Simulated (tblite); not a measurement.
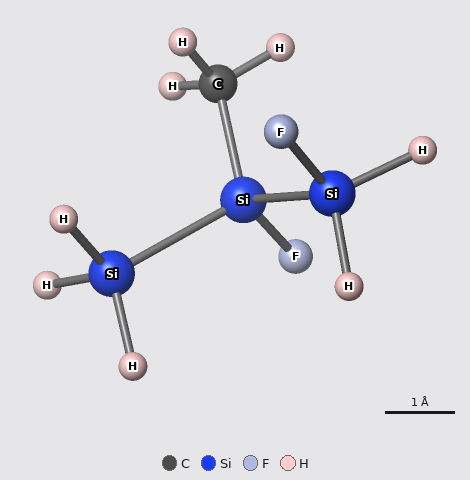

*The input geometry (ball-and-stick view, seen at an oblique angle).*

Bond lengths as drawn: C–H 1.09 to 1.10 Å, C–Si 1.83 Å, F–Si 1.62 Å, H–Si 1.47 to 1.50 Å and Si–Si 2.29 Å.

## Geometry relaxation, with input and output: CH₈F₂Si₃ (part 1 of 2)

The run: geometry relaxation of CH₈F₂Si₃. Method and program: GFN2-xTB geometry optimisation, gas phase (tblite 0.8.0).

It belongs to a series of runs on one base structure; here: constitutional isomer.

## What the program printed
```
step      E/eV     max force
  0    -570.61063    1.711
  1    -570.69461    0.658
  2    -570.73343    0.465
  3    -570.75757    0.523
  4    -570.78472    0.551
  5    -570.82008    0.461
  6    -570.84670    0.334
  7    -570.86126    0.295
  8    -570.86851    0.188
  9    -570.87381    0.186
 10    -570.88045    0.190
 11    -570.88679    0.228
 12    -570.89174    0.202
 13    -570.89552    0.161
 14    -570.89860    0.145
 15    -570.90082    0.102
 16    -570.90201    0.072
 17    -570.90282    0.087
 18    -570.90400    0.122
 19    -570.90562    0.131
 20    -570.90715    0.093
 21    -570.90812    0.076
 22    -570.90880    0.069
 23    -570.90971    0.113
 24    -570.91140    0.177
 25    -570.91410    0.206
 26    -570.91717    0.152
 27    -570.91952    0.108
 28    -570.92102    0.095
 29    -570.92213    0.093
 30    -570.92319    0.074
 31    -570.92407    0.076
 32    -570.92477    0.082
 33    -570.92544    0.069
 34    -570.92614    0.073
 35    -570.92678    0.058
 36    -570.92730    0.075
 37    -570.92773    0.078
 38    -570.92803    0.052
 39    -570.92819    0.025
 40    -570.92827    0.023
 41    -570.92836    0.027
 42    -570.92851    0.041
 43    -570.92876    0.053
 44    -570.92909    0.049
 45    -570.92938    0.040
 46    -570.92960    0.040
 47    -570.92983    0.038
 48    -570.93009    0.052
 49    -570.93034    0.050
 50    -570.93050    0.033
 51    -570.93062    0.037
 52    -570.93079    0.040
 53    -570.93107    0.054
 54    -570.93148    0.061
 55    -570.93187    0.047
 56    -570.93206    0.025
 57    -570.93212    0.017
 58    -570.93216    0.019
 59    -570.93224    0.026
 60    -570.93234    0.035
 61    -570.93245    0.032
 62    -570.93252    0.020
 63    -570.93256    0.020
 64    -570.93261    0.019
 65    -570.93268    0.029
 66    -570.93277    0.034
 67    -570.93283    0.022
 68    -570.93286    0.011
 69    -570.93287    0.011
 70    -570.93288    0.013
 71    -570.93290    0.016
 72    -570.93294    0.016
 73    -570.93296    0.010
 74    -570.93298    0.010
 75    -570.93300    0.013
 76    -570.93303    0.020
 77    -570.93309    0.024
 78    -570.93317    0.024
 79    -570.93326    0.033
 80    -570.93338    0.038
 81    -570.93357    0.047
 82    -570.93389    0.069
 83    -570.93427    0.069
 84    -570.93455    0.036
 85    -570.93465    0.025
 86    -570.93464    0.035
 87    -570.93473    0.024
 88    -570.93480    0.023
 89    -570.93499    0.041
 90    -570.93526    0.051
 91    -570.93570    0.045
 92    -570.93600    0.042
 93    -570.93606    0.020
 94    -570.93611    0.027
 95    -570.93614    0.012
 96    -570.93615    0.008
```

## Trajectory as extended XYZ (Å, eV, eV/Å), 16 of the 97 frames kept, from step=0 to step=96
```
14
Properties=species:S:1:pos:R:3:forces:R:3 step=0 energy=-570.61063
C    -1.3070   -1.3279   -0.4616   -1.4200  -0.7520  -0.5870
Si   -0.0561   -0.4113    0.5158    0.9990   1.2200   0.2690
F     0.1144   -1.1564    1.9481    0.0360  -0.1410   0.0580
Si   -0.6588    1.7863    0.7774   -0.5760   0.3760   0.6060
Si    1.9396   -0.3183   -0.5994    0.6690  -0.6850   0.5440
F     1.7163    0.3473   -2.0540    0.0960  -0.0720   0.1960
H    -2.2818   -1.3382    0.0488    0.2480  -0.0950  -0.2200
H    -1.0111   -2.3609   -0.6203   -0.1040  -0.1140  -0.0780
H    -1.4673   -0.8722   -1.4425    0.0600  -0.1130   0.1950
H    -1.9452    1.8807    1.5367    0.3880   0.1750  -0.2460
H     0.3785    2.5340    1.5314   -0.2700  -0.0720  -0.2020
H    -0.8594    2.4251   -0.5348    0.0380  -0.0130   0.1920
H     2.4897   -1.6807   -0.8004    0.0720   0.4320  -0.2570
H     2.9477    0.4918    0.1327   -0.2370  -0.1460  -0.4700
14
Properties=species:S:1:pos:R:3:forces:R:3 step=6 energy=-570.84670
C    -1.3363   -1.3538   -0.4628   -0.2610  -0.0900  -0.1660
Si   -0.0396   -0.3330    0.4974   -0.1490  -0.2960  -0.0380
F     0.1261   -1.1517    1.9076    0.0040   0.0500   0.0230
Si   -0.7194    1.8448    0.8332   -0.0090  -0.2700   0.0280
Si    2.0065   -0.4088   -0.5311   -0.0180  -0.0960   0.0640
F     1.7528    0.3014   -1.9561   -0.0520   0.0550  -0.2270
H    -2.3136   -1.3737    0.0307    0.2440   0.0340  -0.0410
H    -1.0489   -2.3941   -0.6379    0.0480   0.2010   0.1260
H    -1.4847   -0.9003   -1.4436   -0.0250  -0.0630   0.0710
H    -1.9761    1.9547    1.5542   -0.1690   0.1640   0.1260
H     0.3400    2.5657    1.5202    0.0700   0.2090   0.1780
H    -0.8595    2.4362   -0.4855   -0.1040   0.2050  -0.1860
H     2.5771   -1.6918   -0.8989    0.1850  -0.0930  -0.0450
H     2.9750    0.5039    0.0505    0.2350  -0.0080   0.0870
14
Properties=species:S:1:pos:R:3:forces:R:3 step=13 energy=-570.89552
C    -1.3600   -1.3627   -0.4850    0.0800   0.0410   0.0730
Si   -0.0420   -0.3556    0.4736   -0.0220   0.0990   0.0000
F     0.1236   -1.1428    1.9082   -0.0340   0.0520  -0.1190
Si   -0.7433    1.8420    0.8477    0.0200  -0.0580  -0.0240
Si    2.0426   -0.4423   -0.5347   -0.0910  -0.0120   0.0100
F     1.7533    0.2753   -1.9575    0.0040  -0.0030  -0.0610
H    -2.3174   -1.3784    0.0373    0.1120   0.0020  -0.0710
H    -1.0408   -2.3961   -0.6194   -0.0730   0.0740  -0.0280
H    -1.5202   -0.9245   -1.4703   -0.0080  -0.1120   0.1160
H    -1.9991    2.0355    1.5804    0.0120  -0.0190   0.0000
H     0.2915    2.6081    1.5524   -0.0230  -0.0130   0.0390
H    -0.8978    2.4831   -0.4624   -0.0470   0.0180   0.0130
H     2.6691   -1.6993   -0.9347    0.0310  -0.0030   0.0180
H     3.0397    0.4574    0.0424    0.0390  -0.0660   0.0340
14
Properties=species:S:1:pos:R:3:forces:R:3 step=19 energy=-570.90562
C    -1.3499   -1.3602   -0.4802    0.0440   0.0240   0.0060
Si   -0.0413   -0.3344    0.4553    0.0420   0.0120   0.0060
F     0.1128   -1.1272    1.8837    0.0050   0.0280  -0.0170
Si   -0.7504    1.8463    0.8484    0.0100   0.1220  -0.0470
Si    2.0408   -0.4484   -0.5467   -0.0020   0.0090  -0.0210
F     1.7579    0.2641   -1.9758    0.0490  -0.0180   0.0200
H    -2.2992   -1.3723    0.0441   -0.0730   0.0000   0.0650
H    -1.0413   -2.3920   -0.6144    0.0400  -0.0730   0.0220
H    -1.5268   -0.9452   -1.4652   -0.0210   0.0380  -0.0970
H    -2.0012    2.0391    1.5870   -0.0280  -0.0470   0.0140
H     0.2739    2.6107    1.5763   -0.0340  -0.0370  -0.0220
H    -0.9262    2.5035   -0.4562   -0.0050  -0.0120   0.0820
H     2.6910   -1.6975   -0.9309   -0.0250  -0.0510  -0.0150
H     3.0594    0.4130    0.0526   -0.0010   0.0060   0.0030
14
Properties=species:S:1:pos:R:3:forces:R:3 step=26 energy=-570.91717
C    -1.3383   -1.3473   -0.4872   -0.0610  -0.0450   0.0160
Si   -0.0313   -0.2841    0.4146    0.0070  -0.0590  -0.0930
F     0.1135   -1.0679    1.8486    0.0240   0.0230   0.0210
Si   -0.7766    1.8792    0.8473   -0.0510  -0.1280   0.0650
Si    2.0576   -0.4726   -0.5675    0.0570  -0.0110   0.0110
F     1.8332    0.2428   -2.0056    0.0490  -0.0130   0.0320
H    -2.2728   -1.3604    0.0715    0.0030   0.0370  -0.0450
H    -1.0154   -2.3846   -0.5724    0.0120   0.0760  -0.0520
H    -1.5541   -0.9760   -1.4884    0.0500  -0.0530   0.1190
H    -2.0296    1.9785    1.6060    0.0200  -0.0050  -0.0120
H     0.2419    2.6083    1.6043    0.0230   0.0730   0.0320
H    -0.9828    2.5750   -0.4202   -0.0190   0.0800  -0.0620
H     2.6691   -1.7535   -0.9401   -0.0740   0.0920   0.0350
H     3.0848    0.3622    0.0670   -0.0390  -0.0660  -0.0670
14
Properties=species:S:1:pos:R:3:forces:R:3 step=32 energy=-570.92477
C    -1.3359   -1.3439   -0.4829   -0.0150  -0.0250  -0.0250
Si   -0.0203   -0.2600    0.3729   -0.0640   0.0370   0.0360
F     0.1260   -1.0109    1.8255    0.0400   0.0010   0.0200
Si   -0.7968    1.8850    0.8471   -0.0080  -0.0080   0.0150
Si    2.0693   -0.4879   -0.5814    0.0020   0.0090  -0.0130
F     1.9104    0.2267   -2.0253    0.0060   0.0240  -0.0330
H    -2.2647   -1.3439    0.0838    0.0250  -0.0320  -0.0210
H    -0.9921   -2.3734   -0.5546   -0.0560  -0.0230   0.0090
H    -1.5653   -1.0070   -1.4895    0.0250   0.0330   0.0080
H    -2.0462    1.9264    1.6175    0.0220  -0.0050  -0.0150
H     0.2077    2.6199    1.6241   -0.0150   0.0220   0.0080
H    -1.0287    2.6429   -0.3853   -0.0080   0.0030  -0.0080
H     2.6307   -1.7875   -0.9388   -0.0050  -0.0330   0.0120
H     3.1054    0.3132    0.0646    0.0520  -0.0030   0.0080
14
Properties=species:S:1:pos:R:3:forces:R:3 step=38 energy=-570.92803
C    -1.3361   -1.3498   -0.4822    0.0170   0.0180   0.0080
Si   -0.0247   -0.2513    0.3663    0.0500  -0.0040   0.0140
F     0.1505   -0.9871    1.8247    0.0130   0.0030  -0.0050
Si   -0.8035    1.8902    0.8483    0.0090   0.0210  -0.0170
Si    2.0715   -0.4857   -0.5893   -0.0210   0.0000   0.0010
F     1.9438    0.2290   -2.0376   -0.0080   0.0000   0.0110
H    -2.2665   -1.3496    0.0796   -0.0220   0.0080  -0.0020
H    -1.0043   -2.3829   -0.5528    0.0110  -0.0030  -0.0060
H    -1.5558   -1.0040   -1.4874   -0.0090  -0.0030  -0.0170
H    -2.0500    1.9051    1.6188   -0.0300   0.0040   0.0130
H     0.1876    2.6359    1.6335   -0.0110  -0.0030  -0.0010
H    -1.0468    2.6648   -0.3732    0.0000  -0.0270   0.0050
H     2.6048   -1.8031   -0.9294   -0.0120  -0.0110  -0.0050
H     3.1288    0.2880    0.0584    0.0140  -0.0040   0.0020
14
Properties=species:S:1:pos:R:3:forces:R:3 step=45 energy=-570.92938
C    -1.3313   -1.3426   -0.4810    0.0140   0.0140  -0.0050
Si   -0.0162   -0.2453    0.3727   -0.0140  -0.0160  -0.0200
F     0.1778   -0.9816    1.8280   -0.0140  -0.0040  -0.0030
Si   -0.8130    1.8916    0.8527   -0.0100  -0.0150   0.0100
Si    2.0745   -0.4882   -0.5901    0.0060  -0.0020   0.0070
F     1.9431    0.2334   -2.0349    0.0060  -0.0080   0.0160
H    -2.2682   -1.3387    0.0721    0.0300  -0.0110   0.0080
H    -1.0000   -2.3764   -0.5552   -0.0060   0.0140   0.0350
H    -1.5490   -1.0019   -1.4892    0.0230   0.0330   0.0020
H    -2.0648    1.9035    1.6199    0.0120   0.0010  -0.0140
H     0.1708    2.6455    1.6392   -0.0160   0.0030  -0.0080
H    -1.0562    2.6496   -0.3784   -0.0020  -0.0050   0.0050
H     2.5819   -1.8171   -0.9321   -0.0090   0.0220  -0.0110
H     3.1499    0.2676    0.0539   -0.0190  -0.0250  -0.0220
14
Properties=species:S:1:pos:R:3:forces:R:3 step=51 energy=-570.93062
C    -1.3208   -1.3300   -0.4809    0.0020  -0.0060   0.0160
Si   -0.0078   -0.2335    0.3708   -0.0030   0.0000   0.0140
F     0.1977   -0.9694    1.8241   -0.0250  -0.0170   0.0210
Si   -0.8274    1.8897    0.8565   -0.0060   0.0030   0.0070
Si    2.0759   -0.4957   -0.5930    0.0200  -0.0040  -0.0110
F     1.9552    0.2334   -2.0338    0.0030   0.0070  -0.0140
H    -2.2566   -1.3252    0.0730   -0.0020   0.0110  -0.0040
H    -0.9903   -2.3645   -0.5414    0.0010   0.0000  -0.0140
H    -1.5345   -0.9920   -1.4913    0.0150  -0.0030   0.0200
H    -2.0811    1.8915    1.6186   -0.0050  -0.0090  -0.0040
H     0.1421    2.6563    1.6461    0.0030   0.0130   0.0020
H    -1.0757    2.6415   -0.3759   -0.0060   0.0150  -0.0160
H     2.5511   -1.8334   -0.9410    0.0030  -0.0080  -0.0190
H     3.1715    0.2307    0.0462    0.0010  -0.0030   0.0010
14
Properties=species:S:1:pos:R:3:forces:R:3 step=58 energy=-570.93216
C    -1.3051   -1.3174   -0.4711   -0.0040  -0.0020  -0.0070
Si    0.0067   -0.2279    0.3884    0.0050   0.0060   0.0100
F     0.1979   -0.9752    1.8384    0.0020   0.0100   0.0050
Si   -0.8423    1.8900    0.8594    0.0150  -0.0030  -0.0080
Si    2.0812   -0.5066   -0.6006   -0.0150  -0.0050   0.0100
F     1.9619    0.2395   -2.0333   -0.0070   0.0020   0.0080
H    -2.2476   -1.3058    0.0708   -0.0010   0.0020   0.0020
H    -0.9819   -2.3538   -0.5341    0.0000  -0.0060  -0.0010
H    -1.5029   -0.9729   -1.4817   -0.0060  -0.0050  -0.0110
H    -2.1025    1.8798    1.6111    0.0000  -0.0130  -0.0030
H     0.1095    2.6791    1.6483    0.0020   0.0100   0.0030
H    -1.0946    2.6289   -0.3814   -0.0010   0.0010  -0.0010
H     2.5230   -1.8505   -0.9711    0.0030   0.0050  -0.0120
H     3.1961    0.1922    0.0346    0.0060  -0.0020   0.0040
```

Timing: the GFN2-xTB geometry optimisation behind this (14 atoms in its input) took 0.61 s (wall time) on one thread of Arm Neoverse V2, with a peak memory of 0.18 GiB. The host was shared, so the time is rough.
